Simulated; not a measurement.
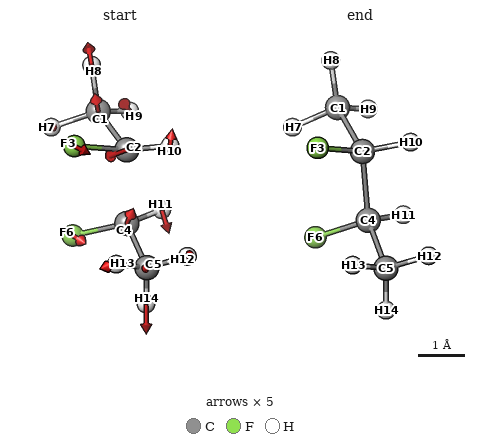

The structure of C4H8F2 before (left) and after (right) a relaxation, at one scale. The red arrows give the displacements, 5 times their true length.

A ball-and-stick model, seen from a free direction.

These are results of an electronic-structure code, UKS HSE06/6-31G*, not measurements.

Input
```yaml
crystal:
  periodic: [false, false, false]
  atoms:
    - {symbol: C, position_ang: [-1.802083, 0.783691, -0.121768]}
    - {symbol: C, position_ang: [-0.048967, 0.941146, -0.083626]}
    - {symbol: F, position_ang: [0.133155, 1.451569, 1.271443]}
    - {symbol: C, position_ang: [0.244956, -0.850485, -0.081818]}
    - {symbol: C, position_ang: [1.814715, -0.946393, 0.067918]}
    - {symbol: F, position_ang: [-0.534302, -1.509468, 0.850296]}
    - {symbol: H, position_ang: [-2.069085, 0.379052, 0.862424]}
    - {symbol: H, position_ang: [-1.982211, 1.943898, 0.038134]}
    - {symbol: H, position_ang: [-2.244539, 0.285338, -1.083025]}
    - {symbol: H, position_ang: [0.165766, 1.000830, -1.025339]}
    - {symbol: H, position_ang: [-0.157863, -0.963641, -1.083841]}
    - {symbol: H, position_ang: [2.346343, -0.428627, -0.649743]}
    - {symbol: H, position_ang: [2.008225, -0.544540, 0.901822]}
    - {symbol: H, position_ang: [1.877270, -1.887620, 0.053608]}
basis:
  gaussian: {orbitals: "6-31G*"}
magnetization: {spin_polarized: true, initial_magnetization: 0}
hamiltonian: {xc: {name: HSE06}}
scf: {lower_state_search: off}
relax: {f_tol: 0.001, max_steps: 2}
```

Run as
```bash
dft run in.yaml --threads 4 --pin off --events-out ev --progress --plain --max-ram 11315MiB
```

What changed between the two?

Answer. The relaxation stopped without meeting its thresholds, so the last structure isn't shown to be converged. The input was poor on purpose: steps. The largest move after the best rigid fit is that of C2, 0.19 Å. By element the largest moves are C 0.19 Å, H 0.14 Å, F 0.12 Å. Some distances before and after: C2–C4 1.816 → 1.628 Å, C1–C2 1.761 → 1.614 Å, C2–H10 0.968 → 1.083 Å, C5–H14 0.943 → 1.050 Å. Among the angles between lasting bonds that change: F3–C2–H10 148.7° → 129.1°, C2–C1–H8 93.5° → 109.4°, C4–C5–H14 97.2° → 106.1°. After 1 geometry step the energy has fallen by 425.4 kJ/mol. Largest force component: 8.9 eV/Å at the start, 3.3 eV/Å at the end.

Time and hardware: the run behind this (14 atoms in its input) lasted 4.4 s of wall time on 4 threads of AMD EPYC 7R32. The host was shared, and the program was a development build.
